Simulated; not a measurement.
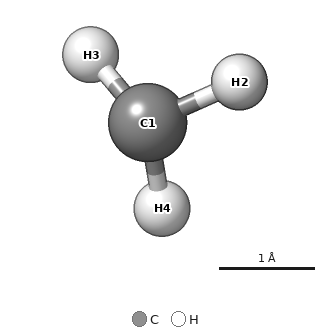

*The input geometry (ball-and-stick view, seen at a tilt; atoms are numbered from 1 in the order of the input).*

Bond lengths as drawn: C–H 1.09 Å.

# CH3: geometry relaxation

- system: CH3, multiplicity 2
- method: PBE0/def2-SVP, UKS

Figures and captions count atoms from 1; the log counts them from 0 in places.

## The program's output
```
The last accepted step is kept in runs//last_step.txt (removed where the run ends without a failure and the disk answers)
Functional definition: PBE0
  name "PBE0"
  parameter a = 0.25
  parameter kappa = 0.804
  parameter beta = 0.06672455060314922
  exchange = (1 - a)*pbe_x(kappa = kappa, mu = beta*pi^2/3) + a*exact_x
  correlation = pbe_c(beta = beta)
326 factors; integrals over basis functions are off by at most 3.3e-4 eV
mean field evaluation 1: about -1079.7573 eV, gradient 1.8e1 eV
mean field evaluation 2: about -1080.0859 eV, gradient 1.6e1 eV
mean field evaluation 4: about -1081.4913 eV, gradient 1.8e-1 eV
mean field evaluation 8: about -1081.4901 eV, gradient 1.3e-3 eV
mean field -1081.49009214 eV, -39.7440278260 hartree, gradient 4.8e-5 eV, S^2 0.753096; 0 other end points of the search recorded, 0 dependent functions left out
the calculation of the forces begins
reference -1081.49010791 eV, -39.7440284054 hartree; 5, 4 occupied and 24, 25 virtual orbitals, 326 factors
relax step   1: F+E_penalty+E_count = -1081.49009214 eV  Δ(F+E_penalty+E_count) = +0.000e0 eV  max|allowed force component| = 1.619e0 eV/Å  Δτ_max = 0.0000 Å  (20 SCF iters, accepted)
these checks for a lower state are left out or cut short: starts, cluster_reference, orbital_swaps, neighbouring_geometries, increment
326 factors; integrals over basis functions are off by at most 3.8e-4 eV
mean field evaluation 16: about -1081.6841 eV, gradient 3.0e-4 eV
mean field -1081.68410513 eV, -39.7511576716 hartree, gradient 6.6e-6 eV, S^2 0.754132; 0 other end points of the search recorded, 0 dependent functions left out
the calculation of the forces begins
reference -1081.68412128 eV, -39.7511582652 hartree; 5, 4 occupied and 24, 25 virtual orbitals, 326 factors
relax step   2: F+E_penalty+E_count = -1081.68410513 eV  Δ(F+E_penalty+E_count) = -1.940e-1 eV  max|allowed force component| = 7.503e-1 eV/Å  Δτ_max = 0.1282 Å  (24 SCF iters, accepted)
these checks for a lower state are left out or cut short: starts, cluster_reference, orbital_swaps, neighbouring_geometries, increment
326 factors; integrals over basis functions are off by at most 3.6e-4 eV
mean field -1081.74002080 eV, -39.7532125346 hartree, gradient 2.5e-5 eV, S^2 0.754409; 0 other end points of the search recorded, 0 dependent functions left out
the calculation of the forces begins
reference -1081.74003702 eV, -39.7532131309 hartree; 5, 4 occupied and 24, 25 virtual orbitals, 326 factors
relax step   3: F+E_penalty+E_count = -1081.74002080 eV  Δ(F+E_penalty+E_count) = -5.592e-2 eV  max|allowed force component| = 1.421e-1 eV/Å  Δτ_max = 0.1279 Å  (23 SCF iters, accepted)
these checks for a lower state are left out or cut short: starts, cluster_reference, orbital_swaps, neighbouring_geometries, increment
326 factors; integrals over basis functions are off by at most 3.6e-4 eV
mean field evaluation 32: about -1081.7409 eV, gradient 9.2e-6 eV
mean field -1081.74092581 eV, -39.7532457933 hartree, gradient 9.2e-6 eV, S^2 0.754464; 0 other end points of the search recorded, 0 dependent functions left out
the calculation of the forces begins
reference -1081.74094207 eV, -39.7532463906 hartree; 5, 4 occupied and 24, 25 virtual orbitals, 326 factors
relax step   4: F+E_penalty+E_count = -1081.74092581 eV  Δ(F+E_penalty+E_count) = -9.050e-4 eV  max|allowed force component| = 3.382e-3 eV/Å  Δτ_max = 0.0051 Å  (20 SCF iters, accepted)
```

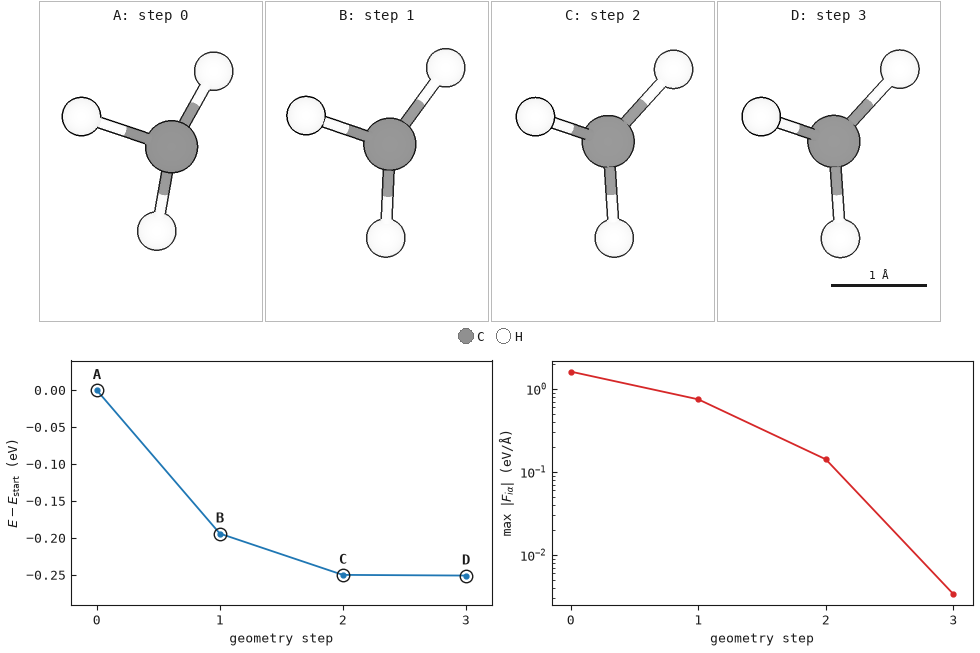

*Frames of the relaxation (ball-and-stick view, seen at a tilt) above the curves, on which the letters mark them (the first geometry is step 0 here and step 1 in the log).*

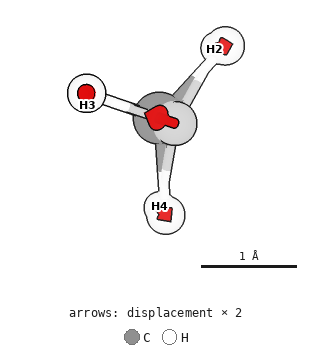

*Start (faint) and end (solid) with the displacements as red arrows, magnified 2 times (ball-and-stick view, seen at a tilt). The two geometries are laid on each other by the best rigid fit.*

The largest move after the best rigid fit is that of C1, 0.26 Å. Largest moves by element: C 0.26 Å, H 0.11 Å. Among the angles that change: H2–C1–H4 109.9° → 120.0°, H2–C1–H3 111.2° → 120.0°. The energy falls by 0.251 eV in 3 geometry steps. Largest force component: 1.6 eV/Å at the start, 0.0034 eV/Å at the end. (Atoms are counted from 1 in the order of the input.)

```
326 factors; integrals over basis functions are off by at most 3.6e-4 eV
mean field -1081.74092581 eV, -39.7532457933 hartree, gradient 9.2e-6 eV, S^2 0.754464; 1 other end points of the search recorded, 0 dependent functions left out
the calculation of the forces begins
reference -1081.74094207 eV, -39.7532463906 hartree; 5, 4 occupied and 24, 25 virtual orbitals, 326 factors
Total energy: -1081.74094207 eV, -39.7532463906 hartree
Atom 0 at     0.733576    -0.724323     1.204125 Å, force    -0.000232     0.000545     0.000717 eV/Å
Atom 1 at    -0.336606    -0.678758     1.408177 Å, force     0.003382    -0.000636    -0.000909 eV/Å
Atom 2 at     1.329358     0.188903     1.212185 Å, force    -0.001518    -0.003228    -0.000337 eV/Å
Atom 3 at     1.208063    -1.683102     0.992913 Å, force    -0.001631     0.003319     0.000529 eV/Å
Dipole moment:     0.000021    -0.000010     0.000135 e Å
```

## Trajectory as extended XYZ (Å, eV, eV/Å), 4 frames, from step=1 to step=4
```
4
Properties=species:S:1:pos:R:3:forces:R:3 step=1 energy=-1081.49009
C     0.6846   -0.6881    0.9501    0.3167  -0.2323   1.6192
H    -0.2684   -0.6984    1.4822   -0.5109   0.1485  -0.4547
H     1.3209    0.1288    1.2951    0.0779   0.4595  -0.5247
H     1.1973   -1.6396    1.0900    0.1162  -0.3757  -0.6399
4
Properties=species:S:1:pos:R:3:forces:R:3 step=2 energy=-1081.68411
C     0.7090   -0.7066    1.0746    0.1540  -0.1218   0.7503
H    -0.3356   -0.6855    1.4526    0.5447   0.0224  -0.3613
H     1.3424    0.1883    1.2551   -0.3885  -0.4634  -0.2518
H     1.2185   -1.6935    1.0351   -0.3102   0.5628  -0.1373
4
Properties=species:S:1:pos:R:3:forces:R:3 step=3 energy=-1081.74002
C     0.7327   -0.7237    1.1991    0.0008   0.0003   0.0119
H    -0.3323   -0.6791    1.4091   -0.1421   0.0060   0.0230
H     1.3274    0.1853    1.2138    0.0786   0.1212  -0.0029
H     1.2066   -1.6797    0.9954    0.0626  -0.1275  -0.0320
4
Properties=species:S:1:pos:R:3:forces:R:3 step=4 energy=-1081.74093
C     0.7336   -0.7243    1.2041   -0.0002   0.0005   0.0007
H    -0.3366   -0.6788    1.4082    0.0034  -0.0006  -0.0009
H     1.3294    0.1889    1.2122   -0.0015  -0.0032  -0.0003
H     1.2081   -1.6831    0.9929   -0.0016   0.0033   0.0005
```

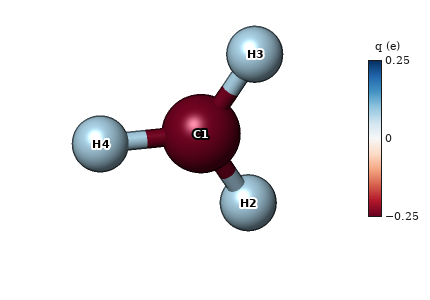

*Mulliken charges, as the colour of each atom (ball-and-stick view, seen at a tilt; atoms are numbered from 1 in the order of the input).*

By element: C −0.24 and H +0.08 e.

This output came from the following input.

## Input file
```yaml
crystal:
  periodic: [false, false, false]
  atoms:
    - {symbol: C, position_ang: [0.684560, -0.688070, 0.950140]}
    - {symbol: H, position_ang: [-0.268360, -0.698370, 1.482150]}
    - {symbol: H, position_ang: [1.320930, 0.128790, 1.295130]}
    - {symbol: H, position_ang: [1.197260, -1.639630, 1.089980]}
basis:
  gaussian:
    orbitals: def2-SVP
magnetization:
  spin_polarized: true
  initial_magnetization: 1
hamiltonian:
  xc: {name: PBE0}
relax: {}
```

Command:
```bash
dft run in.yaml --threads 1 --pin off --max-ram 3480MiB --events-out events.jsonl --progress --plain --runs-dir runs
```

## Summary

- outcome: converged
- total energy: −39.753246 hartree
- basis functions: 29
- largest force: 0.004 eV/Å
- ⟨S²⟩: 0.754
- SCF solution under orbital rotations: stable
- dipole moment: 0.00 D
- hardware: 1 thread of Arm Neoverse V2, 24 GiB of memory available, shared host
- wall time: 2.3 s
- peak memory: 0.086 GiB
